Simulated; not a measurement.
## Electronic structure of HO$_{2}$PSi in real space

The calculation's input:

```
basis:
  gaussian:
    orbitals: def2-TZVPD
crystal:
  periodic: [false, false, false]
  atoms:
    - symbol: O
      position_ang: [1.339063, -0.779141, 1.722653]
    - symbol: O
      position_ang: [-0.620512, -1.706731, 2.558920]
    - symbol: P
      position_ang: [0.521294, -0.631635, 3.198549]
    - symbol: Si
      position_ang: [0.139142, -1.786191, 1.022376]
    - symbol: H
      position_ang: [1.293230, -1.567696, 3.969155]
hamiltonian:
  xc: pbe0
output: {forces: true, orbitals: {seedname: orbitals}}
```

Command:

```sh
dft run input.yaml --threads 1 --pin off --max-ram 2610MiB --events-out events.jsonl --progress --plain --runs-dir runs
```

Geometry: B3LYP/6-31G*.

The calculation used an electronic-structure code, isolated molecule in a Gaussian basis; Kohn-Sham density functional theory, functional PBE0.

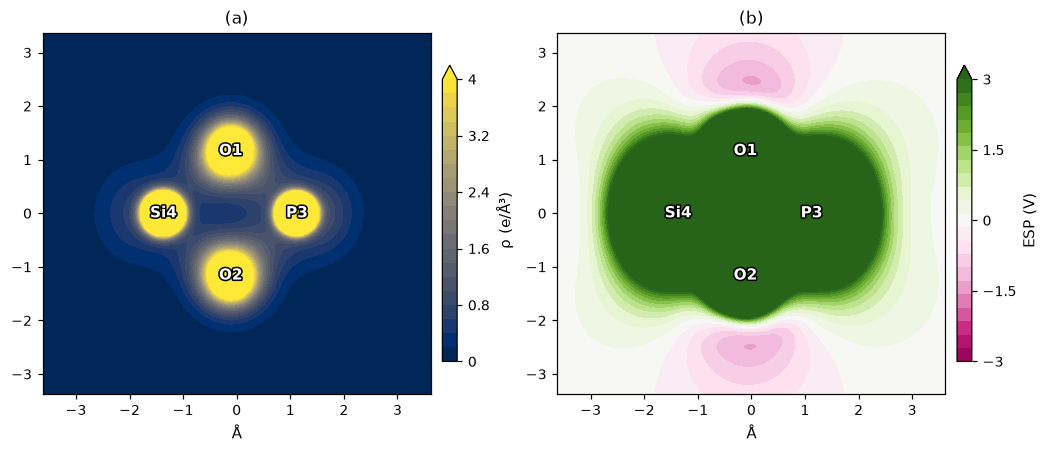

Figure 1. (a) electron density; (b) molecular electrostatic potential on the plane of atoms O1, P3 and O2.

**What does the map show?**

- The section cuts through O, P and Si sites.
- P–O (1.69 Å): ρ is about 1.3 e/Å³ halfway.
- Si–O (1.72 Å): the density is about 1 e/Å³ at the midpoint.
- In this plane, outside the dense part of the molecule, the potential is most negative (−1.3 V) near O1 and O2.

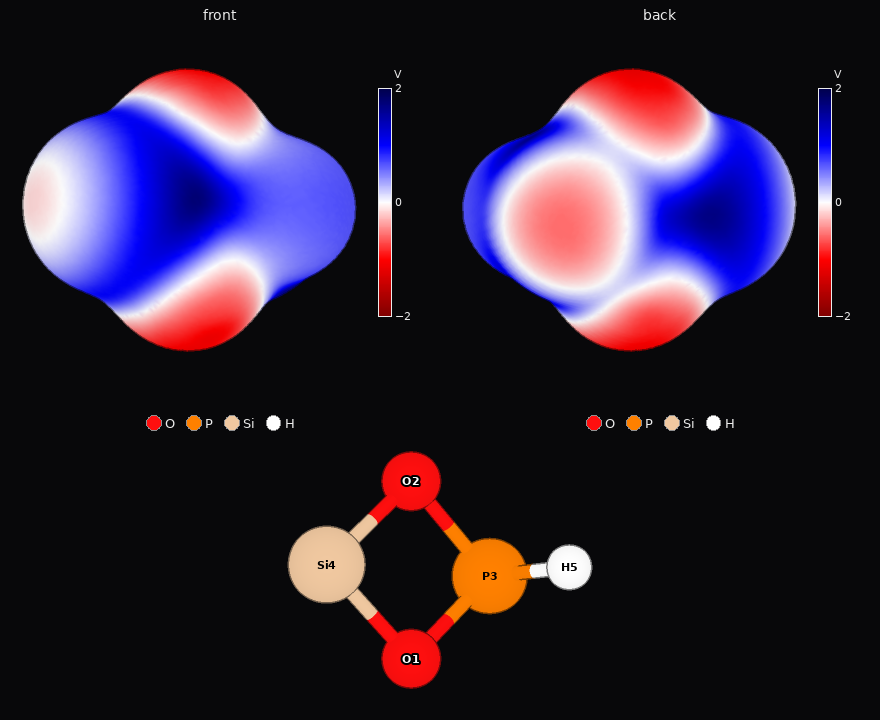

Figure 2. The molecular electrostatic potential painted on the density surface at 0.002 e/bohr³, seen from the front and from behind; red is negative and blue positive. The bare structure is drawn below in the same view.

**Which sites attract a positive test charge, and which a negative one?**

A positive charge is drawn to the negative regions and a negative charge to the positive ones. The most negative region (about −1.1 V) lies over O1 and O2, the most positive (about +1.7 V) over Si4.

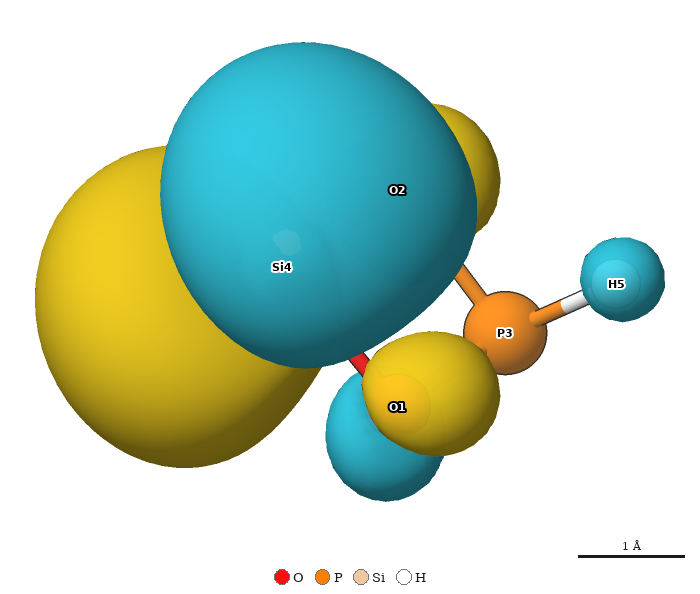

Figure 3. The LUMO at ±0.08 Å⁻³ᐟ² (yellow and cyan are the two phases), seen at a tilt.

**What is the character of this orbital?**

It lies mainly on Si4 (about 80 %), O1 (about 5 %) and O2 (about 5 %). Its energy is −1.98 eV.

Time and hardware: the run behind this (5 atoms in its input) took 6 s of wall time on one thread of Arm Neoverse V2. The host was shared, and the program was a development build.
